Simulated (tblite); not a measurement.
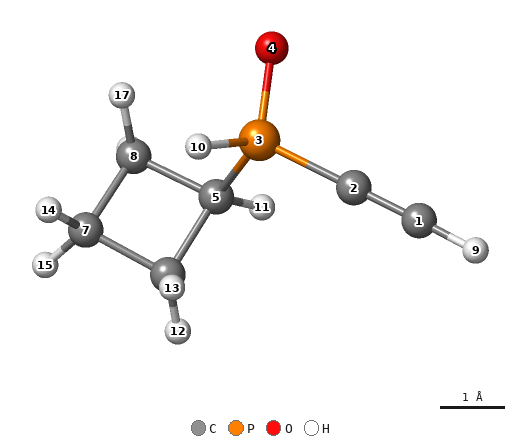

C6H9OP, before the relaxation. Style: ball-and-stick. Shown at a tilt.

Theory: tblite 0.8.0, GFN2-xTB geometry optimisation, gas phase.

```xyz
17

C     3.4751   -1.3889   -0.0700
C     2.5241   -0.7037    0.2866
P     1.1615    0.2484    0.8422
O     1.5952    1.6026    1.3630
C    -0.0298    0.4490   -0.4850
C    -0.9334   -0.7574   -0.6370
C    -2.0727    0.0327   -0.0246
C    -1.2287    1.2788   -0.0203
H     4.2906   -1.9939   -0.3955
H     0.4847   -0.4622    1.8823
H     0.4117    0.8214   -1.4373
H    -1.1464   -1.0557   -1.6856
H    -0.6501   -1.6058    0.0319
H    -2.3372   -0.2614    1.0127
H    -2.9762    0.0587   -0.6503
H    -1.5285    2.0612   -0.7380
H    -1.0469    1.6881    1.0138
```

### Where does the relaxation end?

After 84 geometry steps the energy has fallen by 42.2 kJ/mol. The atom that moves furthest after the best rigid fit is H9 (0.50 Å). Largest moves by element: H 0.50 Å, C 0.36 Å, O 0.28 Å, P 0.23 Å. Near-neighbour distances that change, for instance: P3–O4 1.514 → 1.462 Å, P3–H10 1.430 → 1.394 Å, C8–H17 1.127 → 1.091 Å, C7–C8 1.505 → 1.536 Å. Bond angles that change, for instance: C2–P3–H10 109.2° → 101.5°, C7–C6–H13 110.2° → 116.0°, O4–P3–C5 110.2° → 115.8°. The run took 0.44 s on 1 thread of Arm Neoverse V2, on a shared host.

Final geometry:

```xyz
17

C     3.1732   -1.5709   -0.0067
C     2.3435   -0.7766    0.3456
P     1.2022    0.4775    0.8598
O     1.8190    1.7378    1.2705
C    -0.0150    0.5928   -0.4941
C    -0.7859   -0.7115   -0.7220
C    -1.9837   -0.1137    0.0311
C    -1.3008    1.2620    0.0184
H     3.8860   -2.2817   -0.3124
H     0.5068   -0.1781    1.8740
H     0.4663    1.0533   -1.3609
H    -0.9905   -0.9097   -1.7721
H    -0.3352   -1.5988   -0.2771
H    -2.1086   -0.5225    1.0320
H    -2.9381   -0.1658   -0.4886
H    -1.7399    1.9581   -0.6934
H    -1.2063    1.7598    0.9847
```

The end point in the same view:

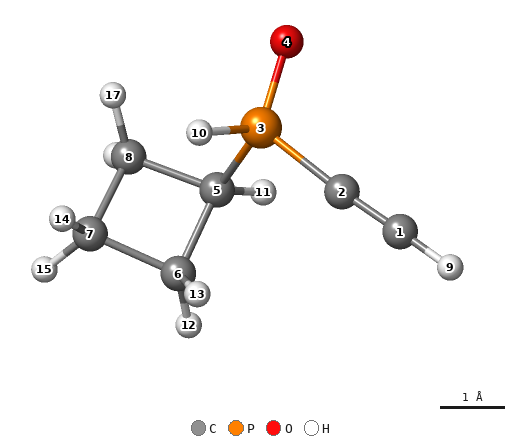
